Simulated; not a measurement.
# Calculations on CH₅InS

**1. Relaxation**

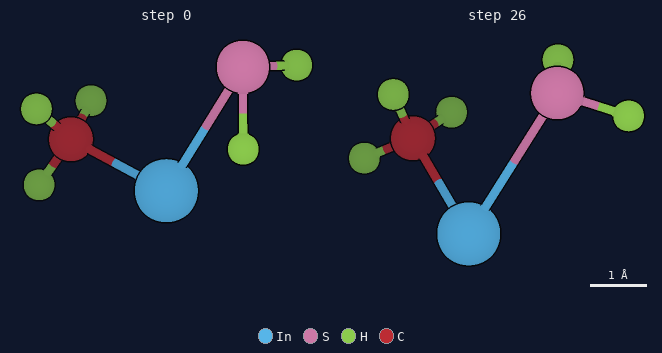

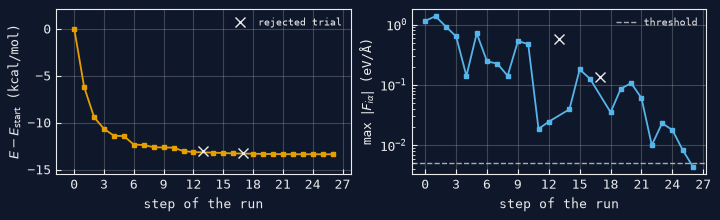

First and last geometry of a relaxation of CH5InS (started from a transition state, displaced along its imaginary mode), with the history of the run. The picture is a ball-and-stick view, seen from a free direction.

These are results of RKS PBE0-D4/def2-TZVP, not measurements.

Input file:
```yaml
crystal:
  periodic: [false, false, false]
  atoms:
    - {symbol: In, position_ang: [-1.098541, -0.170727, -0.502892]}
    - {symbol: S, position_ang: [1.359637, -0.723707, -1.968852]}
    - {symbol: H, position_ang: [-0.097433, -0.817541, -2.135085]}
    - {symbol: C, position_ang: [-0.447775, 0.236122, 1.533286]}
    - {symbol: H, position_ang: [1.343765, 0.546113, -2.521266]}
    - {symbol: H, position_ang: [0.127936, -0.598063, 1.927643]}
    - {symbol: H, position_ang: [0.166912, 1.138602, 1.542789]}
    - {symbol: H, position_ang: [-1.354400, 0.389202, 2.124377]}
basis:
  gaussian: {orbitals: def2-TZVP}
hamiltonian: {xc: pbe0, dispersion: d4}
relax: {f_tol: 0.005, max_steps: 200}
```

Command:
```bash
dft run in.yaml --threads 4 --pin off --events-out ev --progress --plain --max-ram 9574MiB
```

What do the curves and the structures tell?

Answer. It converged. After 24 accepted moves (26 points after the start) the energy has fallen by 13.4 kcal/mol. The largest force component goes from 1.2 to 0.0044 eV/Å. The line search rejected the trial steps at points 13, 17 of the run, counted from 0. The atom that moves furthest after the best rigid fit is H5 (1.27 Å). By element the largest moves are H 1.27 Å, In 0.94 Å, S 0.55 Å, C 0.20 Å. Near-neighbour distances that change, for instance: In1–S2 2.915 → 3.197 Å, S2–H3 1.470 → 1.342 Å, In1–C4 2.176 → 2.257 Å, S2–H5 1.385 → 1.342 Å. Among the angles between lasting bonds that change: In1–C4–H8 106.5° → 110.8°, H3–S2–H5 90.1° → 93.2°, H6–C4–H8 110.5° → 107.5°. Among other motions, groups turn about In1–S2 by about 60°.

**2. Relaxation**

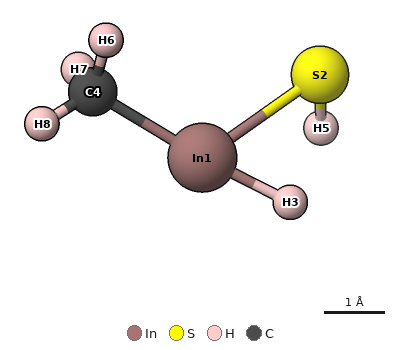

This is the input geometry for a relaxation of CH5InS (started from a transition state, displaced along its imaginary mode). The picture is a ball-and-stick view, seen at a tilt.

Level of theory: RKS PBE0-D4/def2-TZVP.

Input file:
```yaml
crystal:
  periodic: [false, false, false]
  atoms:
    - {symbol: In, position_ang: [-0.636125, -0.253413, -0.585824]}
    - {symbol: S, position_ang: [1.645957, -0.593486, -1.775242]}
    - {symbol: H, position_ang: [-0.691592, -0.739689, -2.165318]}
    - {symbol: C, position_ang: [-0.461827, 0.230280, 1.503611]}
    - {symbol: H, position_ang: [1.285098, 0.438885, -2.554046]}
    - {symbol: H, position_ang: [0.104173, -0.591137, 1.960574]}
    - {symbol: H, position_ang: [0.146265, 1.135041, 1.570240]}
    - {symbol: H, position_ang: [-1.391847, 0.373519, 2.046006]}
basis:
  gaussian: {orbitals: def2-TZVP}
hamiltonian: {xc: pbe0, dispersion: d4}
relax: {f_tol: 0.005, max_steps: 200}
```

Run as
```bash
dft run in.yaml --threads 4 --pin off --events-out ev --progress --plain --max-ram 9574MiB
```

Q: What does the optimiser find from here?

A: The atom that moves furthest after the best rigid fit is H3 (0.91 Å). Largest moves by element: H 0.91 Å, S 0.73 Å, In 0.36 Å, C 0.10 Å. Among the contacts that change: In1–S2 2.596 → 2.401 Å, In1–H3 1.654 → 1.717 Å, In1–C4 2.152 → 2.141 Å, C4–H6 1.097 → 1.091 Å. Among the angles between lasting bonds that change: S2–In1–H3 63.5° → 115.2°, H3–In1–C4 175.1° → 131.3°, In1–S2–H5 85.9° → 94.5°. Among other motions, groups turn about In1–S2 by about 65°. After 10 geometry steps the energy has fallen by 133.7 kJ/mol. Largest force component: 1.4 eV/Å at the start, 0.0013 eV/Å at the end.

The structure at the end:

```xyz
8

In   -0.2995   -0.1556   -0.6719
S     1.9250    0.0428   -1.5527
H    -1.5117   -0.5368   -1.8268
C    -0.4152    0.1757    1.4398
H     1.5630   -0.2255   -2.8174
H     0.1508   -0.6009    1.9571
H     0.0339    1.1404    1.6803
H    -1.4461    0.1600    1.7916
```

The end point in the same view:

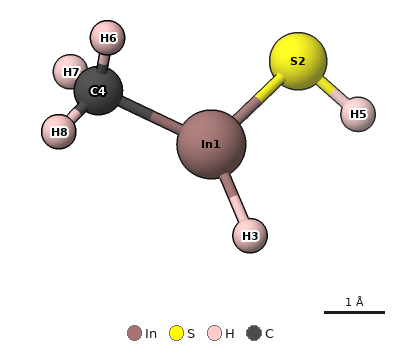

**3. Reaction**

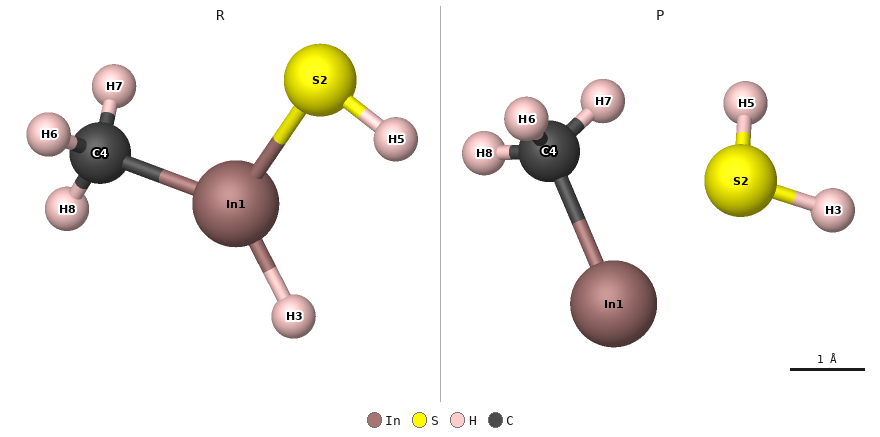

Reactant (R) and product (P) of one elementary step of CH5InS. A ball-and-stick model, seen at a tilt.

Stationary points at PBE0-D4/def2-TZVP, single-point energies with CCSD(T)/CBS, r2SCAN-D4, B3LYP-D4 (def2-TZVPP where no basis is named). The energies are electronic, without zero-point or thermal terms, and both ends are the minima reached downhill from the saddle, with any fragments still in contact. CCSD(T)/CBS stands for a frozen-core estimate: MP2 correlation extrapolated from def2-TZVPP and def2-QZVPP, CCSD(T) minus MP2 from the smaller set. Elements past krypton carry the basis set's effective core potentials.

R:
```xyz
8

In   -0.2997   -0.1643   -0.6697
S     1.9173    0.0672   -1.5612
H    -1.5101   -0.5722   -1.8174
C    -0.4120    0.1763    1.4406
H     1.5546   -0.2140   -2.8229
H     0.1694   -0.5877    1.9595
H     0.0216    1.1498    1.6741
H    -1.4410    0.1450    1.7970
```

P:
```xyz
8

In   -1.8597   -0.6379   -0.1262
S     0.8808   -0.8520   -1.7594
H     0.5210   -0.3648   -2.9569
C    -0.3951    0.2537    1.3417
H     1.2773    0.3480   -1.3073
H     0.4691   -0.3974    1.5160
H    -0.0187    1.2194    0.9821
H    -0.8746    0.4310    2.3101
```

> What is the transition state like, and how high is the barrier?

Counted by bonded pieces, R holds CH₅InS and P holds CH₃In + H₂S. From R over the saddle to P, a bond forms: S2–H3 (3.50 → 1.92 → 1.34 Å). Bonds break: In1–S2 (2.40 → 2.75 → 3.20 Å), In1–H3 (1.72 → 1.77 → 3.71 Å). The saddle has one imaginary mode, 961i cm⁻¹. With CCSD(T)/CBS the barrier is 190.8 kJ/mol from R and 117.7 kJ/mol from P, and P lies 73.1 kJ/mol above R. By Pauling bond orders of the changing bonds the saddle lies closer to R, the lower end, against what Hammond's postulate suggests.

```
      level  barrier from R (kJ/mol)  barrier from P (kJ/mol)  P less R (kJ/mol)
CCSD(T)/CBS                    190.8                    117.7               73.1
  r2SCAN-D4                    170.7                     89.6               81.1
   B3LYP-D4                    174.3                    121.8               52.4
```

Against CCSD(T)/CBS, B3LYP-D4 comes closest on the barrier from R (−16.6 kJ/mol) and r2SCAN-D4 misses most (−20.2 kJ/mol).

Saddle geometry:

```xyz
8

In   -0.8673   -0.2121   -0.5444
S     1.5028   -0.6586   -1.8720
H    -0.3945   -0.7786   -2.1502
C    -0.4548    0.2332    1.5184
H     1.3144    0.4925   -2.5377
H     0.1161   -0.5946    1.9441
H     0.1566    1.1368    1.5565
H    -1.3731    0.3814    2.0852
```

The saddle point in the same view, with dashed sticks for the bonds that form or break:

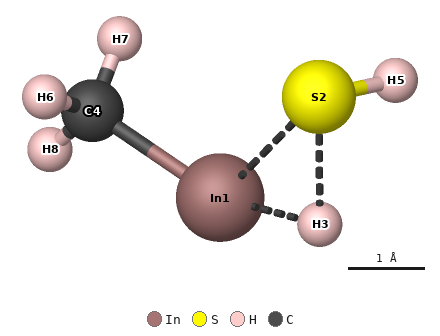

**4. Path**

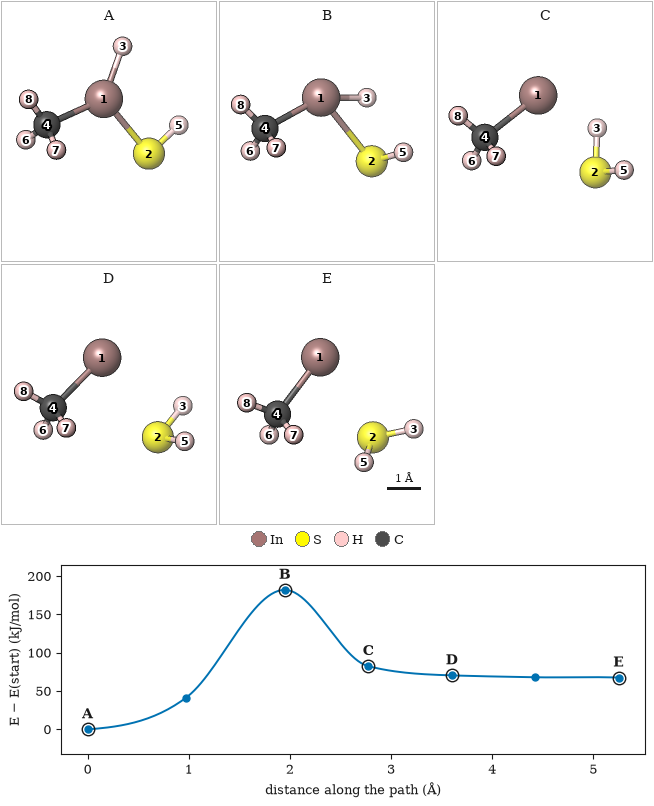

NEB run on CH$_{5}$InS. Images are numbered from 0 (start) to 6 (end). Frames A to E are images 0, 2, 3, 4, 6. Style: ball-and-stick. Shown at a tilt.

All numbers below come from RKS PBE0-D4/def2-SVP.

The input:
```yaml
crystal:
  periodic: [false, false, false]
  atoms:
    - {symbol: In, position_ang: [-0.296046, -0.147155, -0.675321]}
    - {symbol: S, position_ang: [1.936803, 0.036233, -1.538061]}
    - {symbol: H, position_ang: [-1.503334, -0.506832, -1.842263]}
    - {symbol: C, position_ang: [-0.424143, 0.168081, 1.438104]}
    - {symbol: H, position_ang: [1.581636, -0.218132, -2.807552]}
    - {symbol: H, position_ang: [0.130293, -0.618282, 1.953123]}
    - {symbol: H, position_ang: [0.032688, 1.126256, 1.689831]}
    - {symbol: H, position_ang: [-1.457796, 0.159830, 1.782140]}
basis:
  gaussian: {orbitals: def2-SVP}
hamiltonian: {xc: pbe0, dispersion: d4}
neb:
  images: 5
  climbing: true
  max_iterations: 40
  initial_path: idpp
  final_atoms:
    - {symbol: In, position_ang: [-1.910098, -0.431321, -0.216501]}
    - {symbol: S, position_ang: [0.868894, -0.970072, -1.703238]}
    - {symbol: H, position_ang: [0.626086, -0.464404, -2.922301]}
    - {symbol: C, position_ang: [-0.431833, 0.315812, 1.316912]}
    - {symbol: H, position_ang: [1.372317, 0.185633, -1.242509]}
    - {symbol: H, position_ang: [0.345146, -0.423689, 1.541914]}
    - {symbol: H, position_ang: [0.066689, 1.228695, 0.968279]}
    - {symbol: H, position_ang: [-0.937100, 0.559347, 2.257444]}
```

Run as
```bash
dft run in.yaml --threads 4 --pin off --events-out ev --progress --plain --max-ram 9574MiB
```

What happens along the path, and what is the barrier?

Answer. The energy climbs by 182.2 kJ/mol to image 2 and then falls by 114.6 kJ/mol, so the end point sits at +67.6 kJ/mol. Breaking: In1–H3 (1.72 → 1.77 at the top → 3.71 Å), In1–S2 (2.40 → 2.76 at the top → 3.20 Å). Forming: S2–H3 (3.50 → 1.96 at the top → 1.34 Å). The band converged in 12 iterations. The largest component of the band force went from 3 to 0.04 eV/Å. The climbing image converged on the top of the path. The largest force component is 0.30 eV/Å at the start and 0.27 eV/Å at the end; unless such forces sit on atoms held in place, that end is no minimum, and the barrier measured from it can be far off.

The run took 43 s on 4 threads of AMD EPYC 9R45 96-Core (shared host).
